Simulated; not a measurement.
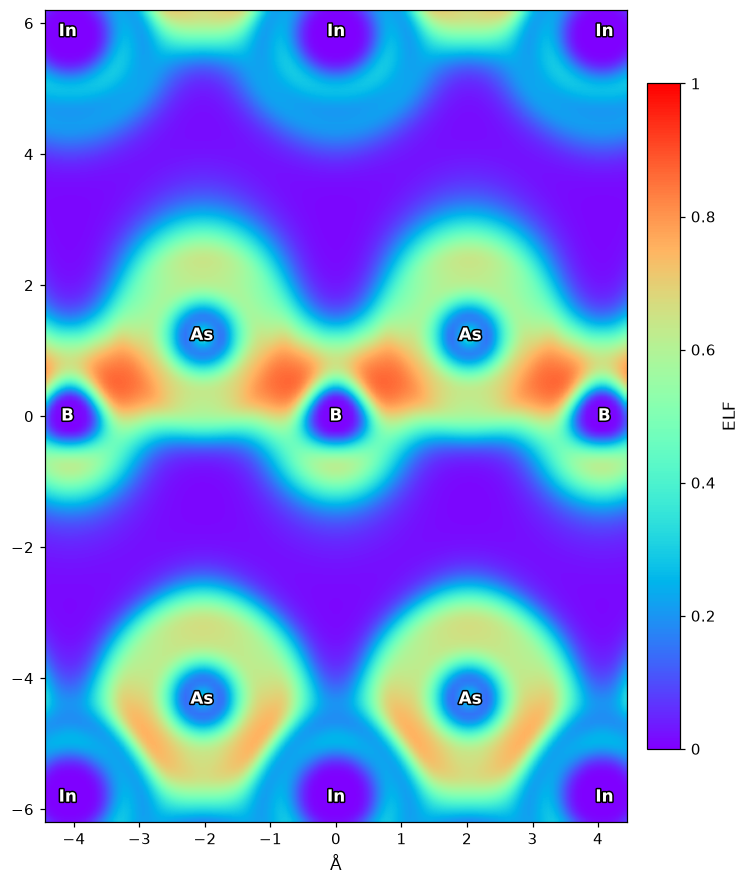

Figure 1: In3BAs4. Electron localisation function on the (010) plane of the conventional cell.

Space group Amm2; started from the ordered alloy on zincblende lattice prototype, which need not be the ambient phase.

These are results of DFT, r2SCAN, plane waves, PAW, not measurements.

In a PAW calculation such maps are meaningful between the atoms, not at the nuclei.

### Describe what can be read from this map.

Atoms in the plane: B, In and As. In–As (2.54 Å): the ELF is about 0.55 at the midpoint.

Run time: the r2SCAN single point behind this (8 atoms in its input) needed 29 s on 4 threads of Arm Neoverse V1, with a peak memory of 1.1 GiB. The host was shared, and the program was a development build.
